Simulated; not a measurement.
## GeNH$_{3}$O: geometry relaxation

- system: GeNH$_{3}$O
- method: wB97X-V/def2-SVP, RKS

Figures and captions count atoms from 1; the log counts them from 0 in places.

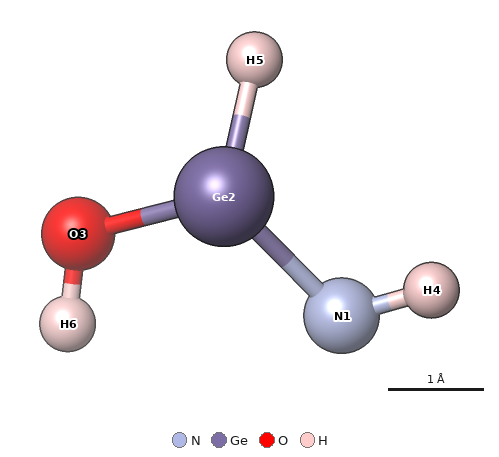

**Figure 1.** The input geometry (ball-and-stick view, seen on its broad side; atoms are numbered from 1 in the order of the input). Sticks mark near contacts. Bond lengths as drawn: Ge–H 1.54 Å, Ge–N 1.86 Å, Ge–O 1.77 Å, H–N 1.03 Å and H–O 0.96 Å.

## Input
```yaml
crystal:
  periodic: [false, false, false]
  atoms:
    - symbol: "N"
      position_ang: [-1.180000, -0.629600, -0.704300]
    - symbol: Ge
      position_ang: [0.091800, 0.357900, 0.227300]
    - symbol: O
      position_ang: [1.488100, -0.708500, 0.454200]
    - symbol: H
      position_ang: [-2.073700, -0.127300, -0.724700]
    - symbol: H
      position_ang: [-0.348300, 0.758200, 1.642900]
    - symbol: H
      position_ang: [1.614800, -1.294000, -0.296700]
basis:
  gaussian:
    orbitals: def2-SVP
hamiltonian:
  xc: {name: wB97X-V}
relax: {}
```

Command:
```bash
dft run molecule.yaml --threads 1 --pin off --max-ram 3480MiB --events-out events.jsonl --progress --plain --runs-dir runs
```

## The program's output
```
The last accepted step is kept in runs//last_step.txt (removed where the run ends without a failure and the disk answers)
Functional definition: wB97X-V
  name "wB97X-V"
  parameter omega = 0.3/bohr
  parameter cx = 0.167
  parameter cx1 = 0.603
  parameter cx2 = 1.194
  parameter css0 = 0.556
  parameter css1 = -0.257
  parameter cos0 = 1.219
  parameter cos1 = -1.850
  parameter b = 6.0
  parameter c = 0.01
  exchange = spin_sum(e_x_unif_sr(omega)*poly(b97_u_x, 1 - cx, cx1, cx2)) + cx*exact_x_sr(omega) + exact_x_lr(omega)
  correlation = spin_sum(e_c_pw_same_spin*poly(b97_u_same, css0, css1))
      + integral(e_c_pw_opposite_spin*poly(b97_u_opposite, cos0, cos1)) + vv10(b, c)
800 factors; integrals over basis functions are off by at most 2.7e-4 eV
205 factors; integrals over basis functions are off by at most 6.7e-7 eV
mean field evaluation 1: about -60075.2808 eV, gradient 6.7e1 eV
mean field evaluation 2: about -60056.5877 eV, gradient 1.1e2 eV
mean field evaluation 4: about -60085.4358 eV, gradient 9.1e0 eV
mean field evaluation 8: about -60085.6237 eV, gradient 4.7e-1 eV
mean field evaluation 16: about -60085.6251 eV, gradient 6.7e-4 eV
mean field -60085.62510224 eV, -2208.1059950079 hartree, gradient 4.3e-5 eV, S^2 0.000000; 0 other end points of the search recorded, 0 dependent functions left out
the calculation of the forces begins
reference -60085.62510086 eV, -2208.1059949570 hartree; 25, 25 occupied and 50, 50 virtual orbitals, 800 factors
relax step   1: F+E_penalty+E_count = -60085.62510224 eV  Δ(F+E_penalty+E_count) = +0.000e0 eV  max|allowed force component| = 3.557e0 eV/Å  Δτ_max = 0.0000 Å  (33 SCF iters, accepted)
these checks for a lower state are left out or cut short: starts, cluster_reference, orbital_swaps, neighbouring_geometries, increment
800 factors; integrals over basis functions are off by at most 2.7e-4 eV
205 factors; integrals over basis functions are off by at most 6.7e-7 eV
mean field -60086.32602000 eV, -2208.1317532606 hartree, gradient 7.1e-5 eV, S^2 0.000000; 0 other end points of the search recorded, 0 dependent functions left out
the calculation of the forces begins
reference -60086.32601861 eV, -2208.1317532093 hartree; 25, 25 occupied and 50, 50 virtual orbitals, 800 factors
relax step   2: F+E_penalty+E_count = -60086.32602000 eV  Δ(F+E_penalty+E_count) = -7.009e-1 eV  max|allowed force component| = 2.364e0 eV/Å  Δτ_max = 0.1947 Å  (38 SCF iters, accepted)
these checks for a lower state are left out or cut short: starts, cluster_reference, orbital_swaps, neighbouring_geometries, increment
800 factors; integrals over basis functions are off by at most 5.0e-4 eV
205 factors; integrals over basis functions are off by at most 6.7e-7 eV
mean field evaluation 32: about -60086.6479 eV, gradient 1.9e-5 eV
mean field -60086.64791900 eV, -2208.1435828305 hartree, gradient 5.3e-5 eV, S^2 0.000000; 0 other end points of the search recorded, 0 dependent functions left out
the calculation of the forces begins
reference -60086.64791761 eV, -2208.1435827794 hartree; 25, 25 occupied and 50, 50 virtual orbitals, 800 factors
relax step   3: F+E_penalty+E_count = -60086.64791900 eV  Δ(F+E_penalty+E_count) = -3.219e-1 eV  max|allowed force component| = 1.451e0 eV/Å  Δτ_max = 0.1948 Å  (36 SCF iters, accepted)
these checks for a lower state are left out or cut short: starts, cluster_reference, orbital_swaps, neighbouring_geometries, increment
800 factors; integrals over basis functions are off by at most 4.4e-4 eV
205 factors; integrals over basis functions are off by at most 6.5e-7 eV
mean field -60086.69437227 eV, -2208.1452899567 hartree, gradient 8.6e-6 eV, S^2 0.000000; 0 other end points of the search recorded, 0 dependent functions left out
the calculation of the forces begins
reference -60086.69437088 eV, -2208.1452899056 hartree; 25, 25 occupied and 50, 50 virtual orbitals, 800 factors
relax step   4: F+E_penalty+E_count = -60086.69437227 eV  Δ(F+E_penalty+E_count) = -4.645e-2 eV  max|allowed force component| = 6.511e-1 eV/Å  Δτ_max = 0.1218 Å  (34 SCF iters, accepted)
these checks for a lower state are left out or cut short: starts, cluster_reference, orbital_swaps, neighbouring_geometries, increment
800 factors; integrals over basis functions are off by at most 4.3e-4 eV
205 factors; integrals over basis functions are off by at most 7.1e-7 eV
mean field -60086.71329784 eV, -2208.1459854587 hartree, gradient 1.4e-5 eV, S^2 0.000000; 0 other end points of the search recorded, 0 dependent functions left out
the calculation of the forces begins
reference -60086.71329645 eV, -2208.1459854075 hartree; 25, 25 occupied and 50, 50 virtual orbitals, 800 factors
relax step   5: F+E_penalty+E_count = -60086.71329784 eV  Δ(F+E_penalty+E_count) = -1.893e-2 eV  max|allowed force component| = 3.998e-1 eV/Å  Δτ_max = 0.0919 Å  (33 SCF iters, accepted)
these checks for a lower state are left out or cut short: starts, cluster_reference, orbital_swaps, neighbouring_geometries, increment
800 factors; integrals over basis functions are off by at most 4.6e-4 eV
205 factors; integrals over basis functions are off by at most 7.1e-7 eV
mean field -60086.73216894 eV, -2208.1466789588 hartree, gradient 5.3e-5 eV, S^2 0.000000; 0 other end points of the search recorded, 0 dependent functions left out
the calculation of the forces begins
reference -60086.73216755 eV, -2208.1466789075 hartree; 25, 25 occupied and 50, 50 virtual orbitals, 800 factors
relax step   6: F+E_penalty+E_count = -60086.73216894 eV  Δ(F+E_penalty+E_count) = -1.887e-2 eV  max|allowed force component| = 1.874e-1 eV/Å  Δτ_max = 0.0487 Å  (31 SCF iters, accepted)
these checks for a lower state are left out or cut short: starts, cluster_reference, orbital_swaps, neighbouring_geometries, increment
800 factors; integrals over basis functions are off by at most 4.5e-4 eV
205 factors; integrals over basis functions are off by at most 7.0e-7 eV
mean field -60086.73395732 eV, -2208.1467446806 hartree, gradient 4.8e-5 eV, S^2 0.000000; 0 other end points of the search recorded, 0 dependent functions left out
the calculation of the forces begins
reference -60086.73395593 eV, -2208.1467446294 hartree; 25, 25 occupied and 50, 50 virtual orbitals, 800 factors
relax step   7: F+E_penalty+E_count = -60086.73395732 eV  Δ(F+E_penalty+E_count) = -1.788e-3 eV  max|allowed force component| = 3.167e-2 eV/Å  Δτ_max = 0.0248 Å  (30 SCF iters, accepted)
these checks for a lower state are left out or cut short: starts, cluster_reference, orbital_swaps, neighbouring_geometries, increment
800 factors; integrals over basis functions are off by at most 4.5e-4 eV
205 factors; integrals over basis functions are off by at most 7.0e-7 eV
mean field -60086.73401418 eV, -2208.1467467699 hartree, gradient 2.2e-5 eV, S^2 0.000000; 0 other end points of the search recorded, 0 dependent functions left out
the calculation of the forces begins
reference -60086.73401279 eV, -2208.1467467188 hartree; 25, 25 occupied and 50, 50 virtual orbitals, 800 factors
relax step   8: F+E_penalty+E_count = -60086.73401418 eV  Δ(F+E_penalty+E_count) = -5.685e-5 eV  max|allowed force component| = 1.446e-2 eV/Å  Δτ_max = 0.0039 Å  (27 SCF iters, accepted)
these checks for a lower state are left out or cut short: starts, cluster_reference, orbital_swaps, neighbouring_geometries, increment
800 factors; integrals over basis functions are off by at most 4.5e-4 eV
205 factors; integrals over basis functions are off by at most 7.0e-7 eV
mean field evaluation 64: about -60086.7237 eV, gradient 1.2e-1 eV
mean field -60086.73402342 eV, -2208.1467471096 hartree, gradient 2.3e-5 eV, S^2 0.000000; 0 other end points of the search recorded, 0 dependent functions left out
the calculation of the forces begins
reference -60086.73402203 eV, -2208.1467470584 hartree; 25, 25 occupied and 50, 50 virtual orbitals, 800 factors
relax step   9: F+E_penalty+E_count = -60086.73402342 eV  Δ(F+E_penalty+E_count) = -9.242e-6 eV  max|allowed force component| = 1.229e-3 eV/Å  Δτ_max = 0.0009 Å  (24 SCF iters, accepted)
```

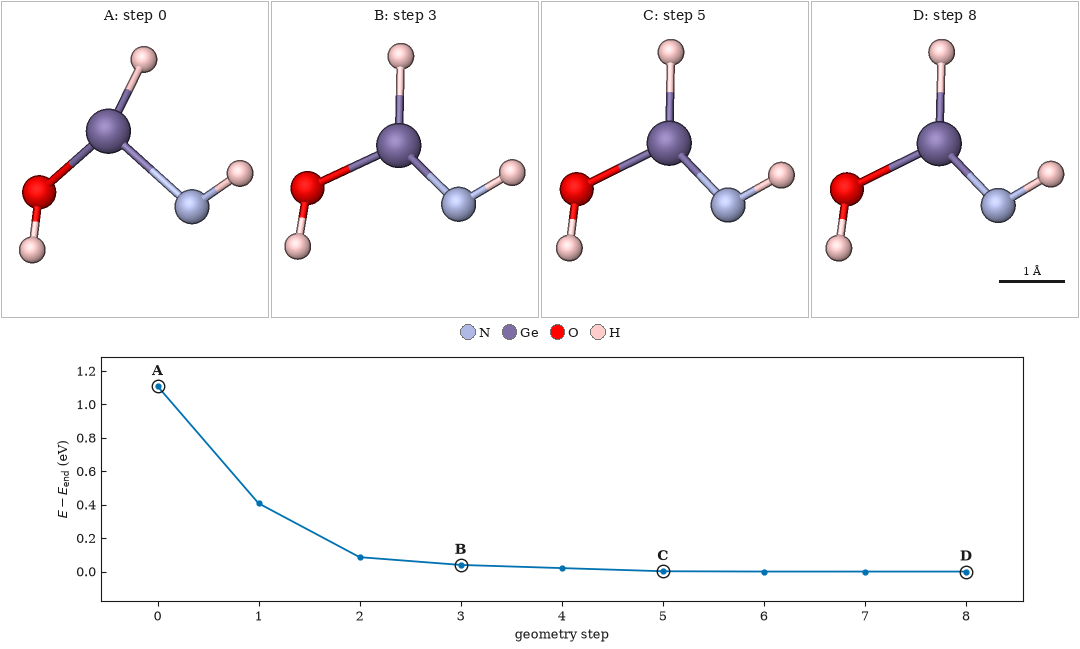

**Figure 2.** Frames of the relaxation (ball-and-stick view, seen at a tilt) above the curves, on which the letters mark them (the first geometry is step 0 here and step 1 in the log).

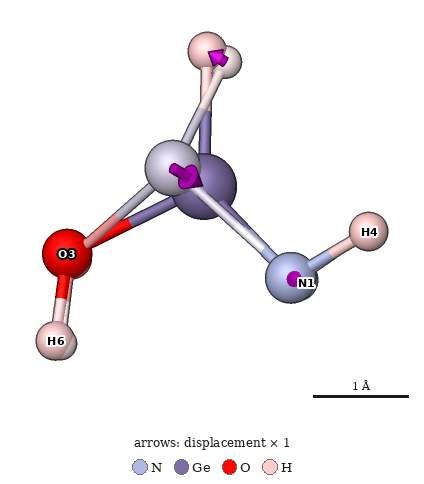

**Figure 3.** Start (faint) and end (solid) with the displacements as pink arrows, at true length (ball-and-stick view, seen at a tilt). The two geometries are laid on each other by the best rigid fit. After 8 geometry steps the energy has fallen by 1.109 eV. Largest force component: 3.6 eV/Å at the start, 0.0012 eV/Å at the end. The atom that moves furthest after the best rigid fit is Ge2 (0.47 Å). Largest moves by element: Ge 0.47 Å, H 0.23 Å, N 0.15 Å, O 0.07 Å. Among the contacts that change: N1–Ge2 1.860 → 1.686 Å, Ge2–O3 1.772 → 1.755 Å, Ge2–H5 1.536 → 1.528 Å, O3–H6 0.961 → 0.967 Å. Among the angles that change: N1–Ge2–H5 113.8° → 137.9°, N1–Ge2–O3 106.5° → 117.8°, Ge2–N1–H4 110.2° → 113.0°. (Atoms are counted from 1 in the order of the input.)

```
800 factors; integrals over basis functions are off by at most 4.5e-4 eV
205 factors; integrals over basis functions are off by at most 7.0e-7 eV
mean field -60086.73402342 eV, -2208.1467471096 hartree, gradient 2.3e-5 eV, S^2 0.000000; 1 other end points of the search recorded, 0 dependent functions left out
the calculation of the forces begins
reference -60086.73402203 eV, -2208.1467470584 hartree; 25, 25 occupied and 50, 50 virtual orbitals, 800 factors
Total energy: -60086.73402203 eV, -2208.1467470584 hartree
Atom 0 at    -1.157355    -0.532923    -0.818270 Å, force     0.001229    -0.000067     0.000565 eV/Å
Atom 1 at    -0.131252    -0.013083     0.414873 Å, force     0.000007    -0.000453    -0.000644 eV/Å
Atom 2 at     1.507304    -0.641658     0.435722 Å, force    -0.000863     0.000050    -0.000420 eV/Å
Atom 3 at    -2.093046    -0.121148    -0.759622 Å, force    -0.000111     0.000109     0.000083 eV/Å
Atom 4 at    -0.194964     0.917688     1.624598 Å, force     0.000132     0.000033     0.000146 eV/Å
Atom 5 at     1.662014    -1.252177    -0.298602 Å, force    -0.000395     0.000330     0.000269 eV/Å
Dipole moment:    -0.044699     0.210774     0.258012 e Å
```

## Trajectory as extended XYZ (Å, eV, eV/Å), 9 frames, from step=1 to step=9
```
6
Properties=species:S:1:pos:R:3:forces:R:3 step=1 energy=-60085.62510
N    -1.1800   -0.6296   -0.7043    2.5427   2.0101   1.0935
Ge    0.0918    0.3579    0.2273   -3.0483  -3.5572  -1.0879
O     1.4881   -0.7085    0.4542    0.2492   0.8203   0.2713
H    -2.0737   -0.1273   -0.7247   -0.1547   0.2359   0.0246
H    -0.3483    0.7582    1.6429    0.4326   0.6719   0.0087
H     1.6148   -1.2940   -0.2967   -0.0215  -0.1809  -0.3102
6
Properties=species:S:1:pos:R:3:forces:R:3 step=2 energy=-60086.32602
N    -1.1781   -0.6126   -0.7717    1.5390   1.4424   1.0403
Ge   -0.0110    0.2038    0.2873   -1.5655  -2.3643  -0.4861
O     1.5424   -0.6641    0.4304   -0.4664   0.6417  -0.0759
H    -2.0749   -0.1054   -0.7293    0.0808  -0.0392  -0.0084
H    -0.3117    0.8399    1.6730    0.4198   0.2659  -0.4599
H     1.6261   -1.3049   -0.2911   -0.0077   0.0535  -0.0099
6
Properties=species:S:1:pos:R:3:forces:R:3 step=3 energy=-60086.64792
N    -1.1462   -0.5758   -0.8024   -0.8608   0.1263  -0.6290
Ge   -0.1111    0.0481    0.3480    1.3303  -0.1222   1.4511
O     1.5457   -0.6320    0.4182   -0.8669   0.2919  -0.1890
H    -2.0554   -0.0931   -0.7209    0.1285  -0.2806  -0.1759
H    -0.2691    0.8977    1.6499    0.1875  -0.1515  -0.5793
H     1.6289   -1.2882   -0.2940    0.0814   0.1361   0.1220
6
Properties=species:S:1:pos:R:3:forces:R:3 step=4 energy=-60086.69437
N    -1.1746   -0.5003   -0.8416    0.5659  -0.3263  -0.0102
Ge   -0.1233   -0.0307    0.3919   -0.5678  -0.0732  -0.3769
O     1.5028   -0.6429    0.4755    0.3694  -0.3373  -0.4048
H    -2.1071   -0.1220   -0.7159   -0.3852   0.2410   0.0053
H    -0.1822    0.8822    1.5659   -0.1086   0.4929   0.6511
H     1.6772   -1.2295   -0.2771    0.1263   0.0029   0.1355
6
Properties=species:S:1:pos:R:3:forces:R:3 step=5 energy=-60086.71330
N    -1.1696   -0.5477   -0.8460   -0.0942   0.3312   0.3998
Ge   -0.1617   -0.0063    0.4077    0.2753  -0.2070  -0.1312
O     1.4842   -0.6284    0.4425    0.0233  -0.1240  -0.1586
H    -2.1051   -0.1232   -0.7664    0.1401  -0.1203  -0.0933
H    -0.1366    0.9079    1.6415   -0.2233  -0.0270  -0.1516
H     1.6816   -1.2456   -0.2806   -0.1212   0.1470   0.1349
6
Properties=species:S:1:pos:R:3:forces:R:3 step=6 energy=-60086.73217
N    -1.1552   -0.5287   -0.8122   -0.1228   0.0299  -0.0223
Ge   -0.1308   -0.0086    0.4213    0.0345  -0.0796  -0.0901
O     1.5098   -0.6410    0.4380   -0.0974   0.0148  -0.0315
H    -2.1018   -0.1309   -0.7769    0.1874  -0.0379   0.0465
H    -0.1828    0.9159    1.6284   -0.0197   0.0741   0.0897
H     1.6536   -1.2500   -0.3001    0.0179  -0.0013   0.0077
6
Properties=species:S:1:pos:R:3:forces:R:3 step=7 energy=-60086.73396
N    -1.1565   -0.5338   -0.8182    0.0238   0.0040   0.0159
Ge   -0.1307   -0.0129    0.4156   -0.0140  -0.0176  -0.0317
O     1.5073   -0.6423    0.4348    0.0126  -0.0064  -0.0010
H    -2.0908   -0.1200   -0.7575   -0.0230   0.0041  -0.0047
H    -0.1985    0.9186    1.6239    0.0094   0.0022   0.0078
H     1.6619   -1.2530   -0.2999   -0.0088   0.0137   0.0138
6
Properties=species:S:1:pos:R:3:forces:R:3 step=8 energy=-60086.73401
N    -1.1579   -0.5326   -0.8185   -0.0036  -0.0033  -0.0047
Ge   -0.1311   -0.0136    0.4142   -0.0047   0.0119   0.0145
O     1.5074   -0.6418    0.4364    0.0012  -0.0036  -0.0066
H    -2.0937   -0.1209   -0.7592    0.0057  -0.0007   0.0002
H    -0.1948    0.9175    1.6241   -0.0003  -0.0037  -0.0046
H     1.6627   -1.2518   -0.2983    0.0017  -0.0006   0.0012
6
Properties=species:S:1:pos:R:3:forces:R:3 step=9 energy=-60086.73402
N    -1.1574   -0.5329   -0.8183    0.0012  -0.0001   0.0006
Ge   -0.1313   -0.0131    0.4149    0.0000  -0.0005  -0.0006
O     1.5073   -0.6417    0.4357   -0.0009   0.0001  -0.0004
H    -2.0930   -0.1211   -0.7596   -0.0001   0.0001   0.0001
H    -0.1950    0.9177    1.6246    0.0001   0.0000   0.0001
H     1.6620   -1.2522   -0.2986   -0.0004   0.0003   0.0003
```

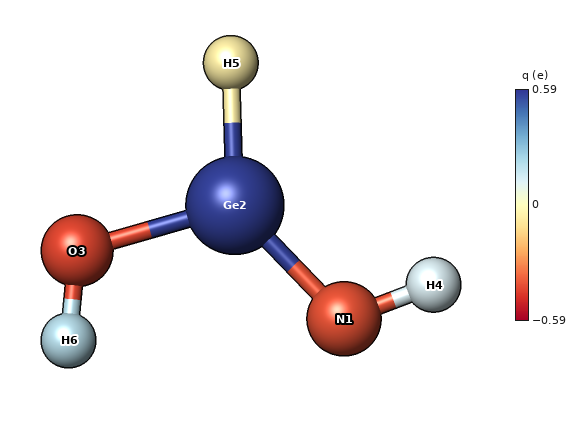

**Figure 4.** Mulliken charges, as the colour of each atom (ball-and-stick view, seen on its broad side; atoms are numbered from 1 in the order of the input). By element: N −0.40, Ge +0.56, O −0.42 and H −0.06 to +0.20 e.

## Summary

- outcome: converged
- total energy: −2208.146747 hartree
- basis functions: 75
- largest force: 0.001 eV/Å
- SCF solution under orbital rotations: stable
- dipole moment: 1.61 D
- hardware: 1 thread of Arm Neoverse V2, 24 GiB of memory available, shared host
- wall time: 65 s
- peak memory: 0.2 GiB
